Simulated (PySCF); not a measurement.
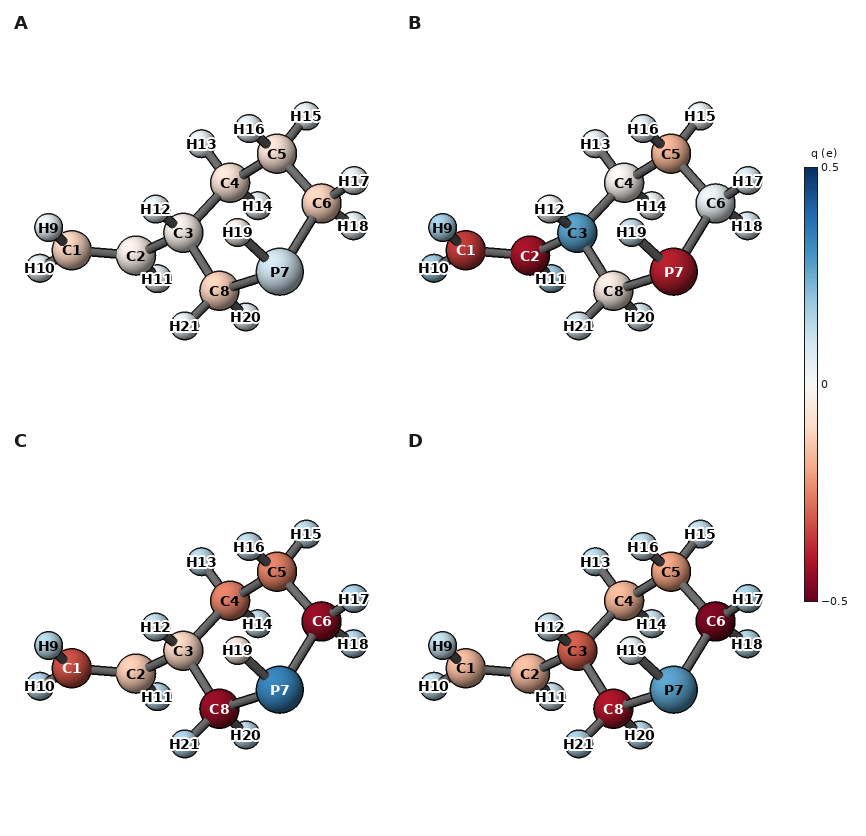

Atomic charges of one calculation by 4 schemes, on one colour scale. The geometry was computed by an optimisation with PBE0-D3(BJ)/def2-SVP. No frequency run is at hand to confirm it as a minimum. Computed with PBE0/pcSseg-1 (PySCF 2.14.0).

The schemes are ESP-fitted, Hirshfeld, IAO, Mulliken. Which panel shows which?

A Hirshfeld, B ESP-fitted, C IAO, D Mulliken.

List the charges (e), one line for each set of equivalent atoms.

```
atom  Hirshfeld  ESP-fitted    IAO  Mulliken
  C1      −0.11       −0.35  −0.32     −0.15
  C2      −0.03       −0.42  −0.13     −0.16
  C3      −0.03        0.27  −0.10     −0.30
  C4      −0.07       −0.01  −0.25     −0.16
  C5      −0.07       −0.17  −0.25     −0.20
  C6      −0.11        0.03  −0.43     −0.47
  P7       0.10       −0.39   0.33      0.27
  C8      −0.11       −0.04  −0.43     −0.41
  H9       0.04        0.16   0.14      0.11
 H10       0.05        0.18   0.15      0.12
 H11       0.04        0.17   0.13      0.10
 H12       0.03        0.01   0.12      0.12
 H13       0.04        0.04   0.14      0.13
 H14       0.03        0.02   0.12      0.11
 H15       0.04        0.03   0.13      0.12
 H16       0.03        0.04   0.13      0.12
 H17       0.04        0.07   0.15      0.15
 H18       0.04        0.06   0.14      0.15
 H19      −0.02        0.12  −0.05      0.03
 H20       0.04        0.08   0.14      0.14
 H21       0.04        0.09   0.15      0.16
```

Run time: the PBE0/pcSseg-1 NMR shielding run behind this (21 atoms in its input) needed 86 s on one thread of Intel Xeon Platinum 8175M, with a peak memory of 1 GiB. The host was shared, so the time is rough.
